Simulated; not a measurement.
The input:

```
crystal:
  lattice:
    - [2.7721287247, 0.0, 0.0]
    - [-1.3860643624, 2.4007338982, 0.0]
    - [0.0, 0.0, 12.6426500332]
  atoms:
    - { symbol: Si, position: [0.3333333333, 0.6666666667, 0.8580262384] }
    - { symbol: Si, position: [0.6666666667, 0.3333333333, 0.1419737616] }
    - { symbol: Ni, position: [0.0, 0.0, 0.0] }
    - { symbol: Ni, position: [0.0, 0.0, 0.5] }
    - { symbol: W, position: [0.0, 0.0, 0.3071249859] }
    - { symbol: W, position: [0.0, 0.0, 0.6928750141] }
basis:
  ecutwfc: 420
kpoints:
  mp_grid: { grid: [18, 18, 4] }
  band_path:
    path:
      - [[0.0, 0.0, 0.0], [0.5, 0.0, 0.0], [0.33333333, 0.33333333, 0.0], [0.0, 0.0, 0.0], [0.0, 0.0, 0.5], [0.5, 0.0, 0.5], [0.33333333, 0.33333333, 0.5], [0.0, 0.0, 0.5]]
      - [[0.5, 0.0, 0.5], [0.5, 0.0, 0.0]]
      - [[0.33333333, 0.33333333, 0.5], [0.33333333, 0.33333333, 0.0]]
    npoints: 14
hamiltonian:
  xc: pbe
scf:
  occupations: { method: gaussian, width: 0.1 }
  n_extra_bands: 15
output:
  forces: true
  stress: true
  eigenvalues: true
  populations: true
  dos: { projected: true, de: 0.02, nscf_kmesh: { grid: [22, 22, 5] } }
  bader: true
  write_density: true
  write_potential: true
  elf: true
  volumetric_format: npy
```

Run as:
```bash
dft run input.yaml --threads 1 --pin off --max-ram 2560MiB --backend cpu --events-out ev --progress --plain --runs-dir out
```

Predict the main features of the band structure and density of states. The path is Γ–M–K–Γ–A–L–H–A|L–M|H–K.

A metal: 4 bands cross the Fermi level along this path. At Γ the nearest levels lie 0.51 eV below and 2.38 eV above the Fermi level. The density of states at the Fermi level is about 4.6 per eV and cell (mean within 0.25 eV), or 0.77 per atom. By projected weight, the states within 0.3 eV of the Fermi level are W 5d (45 %) and Ni 3d (40 %).

The run has no spin polarisation, so a magnetic state may lie lower. The structure is an invented one, so it need not be a known or stable phase. Spin-orbit coupling is left out, which matters for W.

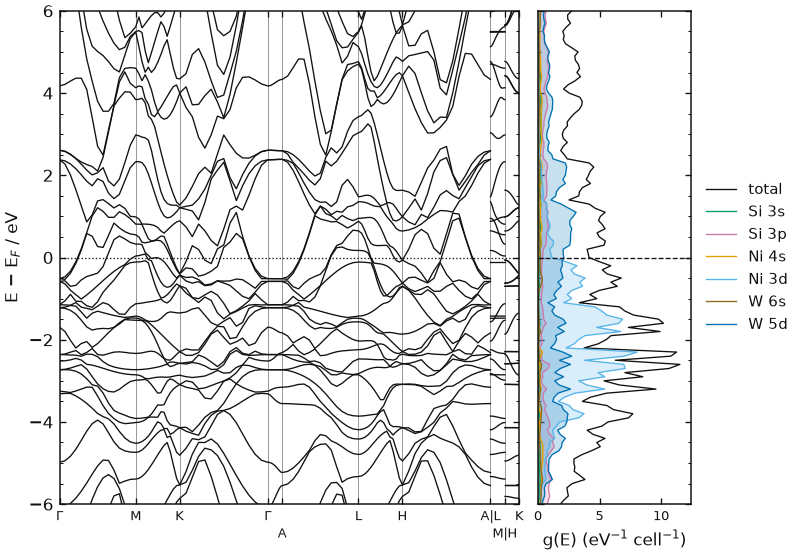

Band structure and density of states. Energies are counted from the Fermi level. The partial curves are projected on Löwdin-orthogonalised atomic shells.

The PBE single point behind this (6 atoms in its input) needed 2.5 min of wall time on one thread of Intel Xeon Platinum 8259CL (Skylake/Cascade Lake), with a peak memory of 0.9 GiB. The host was shared, so the time is rough. The program was a development build.
